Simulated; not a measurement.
# Cr2SiC: from a guess to a relaxed structure, part 2 of 2

Aim: relax a trial structure of Cr2SiC and see where it ends.

DFT PBE, scalar-relativistic, plane waves, PAW. Earlier steps stand in the parts before.

### Step 4. Coarse relaxation, continued

The end of the coarse run is made exact in the group found at a tolerance of 0.06 Å and reduced to its primitive cell. The moments had died out, so spin is switched off.

Contents of input.yaml:

```yaml
crystal:
  lattice:
    - [4.1889824536, 0.0, 0.0]
    - [-2.0944912268, 3.6277652208, 0.0]
    - [0.0, 0.0, 3.6596057601]
  atoms:
    - { symbol: Cr, position: [0.3333333333, 0.6666666667, 0.5] }
    - { symbol: Cr, position: [0.6666666667, 0.3333333333, 0.5] }
    - { symbol: Si, position: [0.0, 0.0, 0.5] }
    - { symbol: C, position: [0.0, 0.0, 0.0] }
basis:
  ecutwfc: 420
kpoints:
  mp_grid: { grid: [6, 6, 6] }
hamiltonian:
  xc: pbe
scf:
  occupations: { method: gaussian, width: 0.1 }
  lower_state_search: "off"
output:
  forces: true
  stress: true
  eigenvalues: true
relax:
  adjacent_minimum: "off"
  f_tol: 0.04
  max_steps: 70
  cell: { stress_tol: 0.4 }
```

Started as:

```console
$ dft run input.yaml --threads 1 --pin off --max-ram 2560MiB --backend cpu --events-out ev --progress --plain --runs-dir out
```

The program printed (excerpt; [...] marks lines left out):

```text
[...]
relax step   2: F+E_penalty+E_count = -7635.93994386 eV  Δ(F+E_penalty+E_count) = -9.642e-9 eV  max|allowed force component| = 7.401e-17 eV/Å  Δτ_max = 0.0000 Å  P = -0.024 GPa  Ω = 55.614 Å³  stress off target by 3.61e-1 GPa  SCF on the basis re-selected at this cell (its energy is not [...]
SCF converged after 6 iterations
Free energy (F): -7635.939944 eV
[...]
E sigma→0 (E₀):  -7635.934078 eV
Entropy (-TS):   -0.011732 eV (-2.933 meV/atom)
Fermi energy:    11.247072 eV
[...]
--- Forces (eV/Å), atoms counted from 1 ---
  atom   1  Cr     0.00000000     0.00000000     0.00000000
  atom   2  Cr    -0.00000000    -0.00000000     0.00000000
  atom   3  Si    -0.00000000     0.00000000     0.00000000
  atom   4  C      0.00000000     0.00000000     0.00000000
[...]
--- Stress (GPa, compression-positive) ---
       -0.216629       0.000000       0.000000
       -0.000000      -0.216629       0.000000
        0.000000       0.000000       0.361342
  P = ⅓ Tr σ = -0.0240 GPa (-0.240 kbar)
--- Band table (eV; the first three rows and the last of 28) ---
[... band rows left out ...]
[...]
--- Relaxed structure (1 steps of the walk, 1 accepted, 1 SCFs on fresh bases) ---
  F+E_penalty+E_count = -7635.93994386 eV   max|allowed force component| = 7.401e-17 eV/Å   (the final SCF, on the basis selected at the relaxed cell)
  cell:  # Å, volume = 55.6137 Å³
    - [4.188982453585642, 0.0, 0.0]
    - [-2.094491226792821, 3.6277652208124347, 0.0]
    - [0.0, 0.0, 3.6596057601]
  atoms:
    - { symbol: Cr, position: [0.33333333333333326, 0.6666666666666666, 0.49999999999999994] }
    - { symbol: Cr, position: [0.6666666666666667, 0.33333333333333326, 0.49999999999999994] }
    - { symbol: Si, position: [0.0, 0.0, 0.49999999999999994] }
    - { symbol: C, position: [0.0, 0.0, 0.0] }
```

It took 5.2 s on 1 thread of Arm Neoverse V1, shared host; peak memory 0.34 GiB.

### Step 5. Relaxation on the finer mesh

The end of the coarse run is made exact in the group found at a tolerance of 0.06 Å and reduced to its primitive cell.

input.yaml, as its differences from that of step 4:

```diff
@@ -13,3 +13,3 @@
 kpoints:
-  mp_grid: { grid: [6, 6, 6] }
+  mp_grid: { grid: [12, 12, 12] }
 hamiltonian:
@@ -18,3 +18,2 @@
   occupations: { method: gaussian, width: 0.1 }
-  lower_state_search: "off"
 output:
@@ -23,6 +22,10 @@
   eigenvalues: true
+  write_density: true
+  write_potential: true
+  elf: true
+  volumetric_format: npy
 relax:
   adjacent_minimum: "off"
-  f_tol: 0.04
-  max_steps: 70
-  cell: { stress_tol: 0.4 }
+  f_tol: 0.01
+  max_steps: 80
+  cell: { stress_tol: 0.05 }
```

Started as:

```console
$ dft run input.yaml --threads 1 --pin off --max-ram 2560MiB --backend cpu --events-out ev --progress --plain --runs-dir out
```

The program printed (excerpt; [...] marks lines left out):

```text
Warning: RAYON_NUM_THREADS=1 ignored (pool sized by the plan → 1); use --threads N
[...]
[... 5 set-up lines as earlier in the session ...]
[...]
Crystal: 4 atoms, lattice volume = 55.614 Å³
Basis set: ecut = 420 eV, 1075 PW (Γ), exchange–correlation on 60×60×50 points (8 copies of the dense FFT grid, shifted against one another)
Bands: 22, of which v1, the nominal top of the filled ones, is band 18 counted from 1 (17 counted from 0)
[... 1 set-up line as earlier in the session ...]
Space group: P6/mmm (ITA 191), of the structure as read, at distance tolerance 3.8e-5 Å
k-points: 133 of 1728
[...]
  atom   4  C     -0.00000000     0.00000000     0.00000000
[...]
--- Stress (GPa, compression-positive) ---
        0.005514       0.000000      -0.000000
        0.000000       0.005514      -0.000000
       -0.000000      -0.000000      -0.004910
  P = ⅓ Tr σ = 0.0020 GPa (0.020 kbar)
--- Band table (eV; the first three rows and the last of 133) ---
[... band rows left out ...]
[...]
--- Relaxed structure (3 steps of the walk, 3 accepted, 1 SCFs on fresh bases) ---
  F+E_penalty+E_count = -7635.92641254 eV   max|allowed force component| = 8.095e-17 eV/Å   (the final SCF, on the basis selected at the relaxed cell)
  cell:  # Å, volume = 55.5927 Å³
    - [4.188824820729457, 0.0, 0.0]
    - [-2.0944124103647286, 3.6276287067545074, 0.0]
    - [0.0, 0.0, 3.6584986388434624]
  atoms:
    - { symbol: Cr, position: [0.33333333333333326, 0.6666666666666666, 0.5] }
    - { symbol: Cr, position: [0.6666666666666667, 0.33333333333333326, 0.5] }
    - { symbol: Si, position: [-2.3449574427354138e-37, 9.677610266272006e-37, 0.5] }
    - { symbol: C, position: [-5.59652912880634e-36, -4.009295681741264e-36, 0.0] }
```

Wall time 42 s (1 thread of Arm Neoverse V1, shared host); peak memory 0.44 GiB.

Relaxation path:

| step | energy from step 1 (eV/cell) | largest force component (eV/Å) | pressure (GPa) | volume (Å³) |
| --- | --- | --- | --- | --- |
| 1 | 0.0000 | 0.0000 | -0.05 | 55.61 |
| 2 | 0.0000 | 0.0000 | -0.02 | 55.60 |
| 3 | 0.0000 | 0.0000 | 0.00 | 55.59 |
| 4 | 0.0000 | 0.0000 | 0.00 | 55.59 |

Step 1 is the start. Step 4 repeats the geometry before it on a plane-wave basis chosen anew for that cell, so its energy need not be comparable with the rows above.

|  | before | after | change |
| --- | --- | --- | --- |
| a (Å) | 4.189 | 4.189 | 0.0 % |
| b (Å) | 4.189 | 4.189 | 0.0 % |
| c (Å) | 3.660 | 3.658 | 0.0 % |
| volume (Å³/atom) | 13.90 | 13.90 | 0.0 % |
| shortest distance (Å) | 1.830 | 1.829 | 0.0 % |
| space group (0.01 Å) | P6/mmm | P6/mmm | same |

Forces and stress were held to the start's 24 operations: a distortion of lower symmetry was not tested.

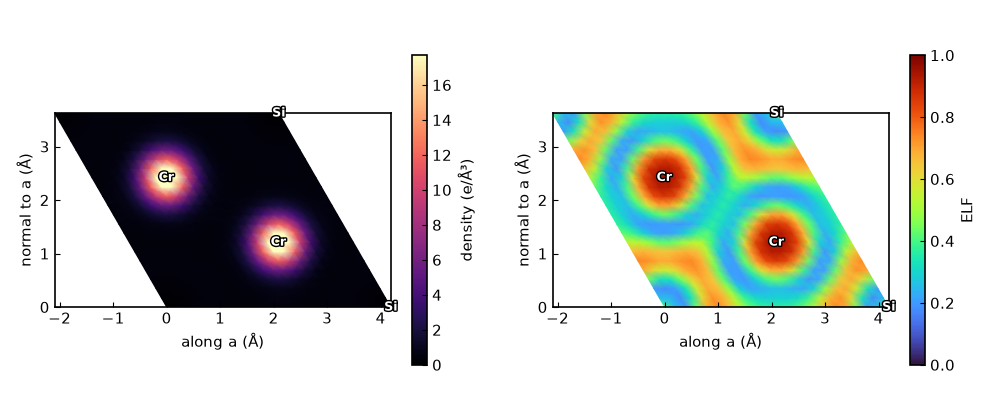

Density (left) and ELF (right) in a lattice plane of the grid's cell (edges 4.19 and 4.19 Å, at 0.500 of the third edge), which holds Cr and Si. Only atoms in the plane are labelled; the density scale stops at 17.70 e/Å³. Both are smooth fields of the valence electrons: close to the nuclei they are not physical.

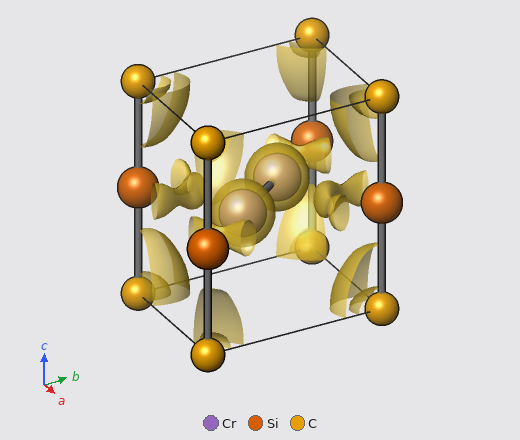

Surface of ELF = 0.68, drawn in one cell.

Maxima of ELF outside the ion cores: 0.90 in the shell around C, 0.6 Å from C; 0.74 beside Si, off the lines to its neighbours, 1.0 Å from Si.

### Step 6. Summary of results

This closing draws on all 2 parts. Changes of volume or cell count from the first structure of part 1.

| quantity | value |
| --- | --- |
| symmetry at the end (tolerance 0.05 Å) | space group P6/mmm (No. 191) |
| conventional cell | a = 4.189 Å, b = 4.189 Å, c = 3.658 Å, α = 90.00°, β = 90.00°, γ = 120.00° |
| volume | 13.90 Å³/atom |
| energy over the elements | +1.58 eV/atom |
| gap on the mesh | none (metal) |

**Reading.** The space group P6/mmm (No. 191) is kept, and the volume per atom grows by 7.2 % from the first guess. With a positive formation energy it can't be a ground state. No finished test with a distortion of lower symmetry is shown, so the end may be a saddle point. A spin-polarised run here lost its starting moments, which speaks against magnetism, though one start doesn't rule it out. Other magnetic orders were not searched.
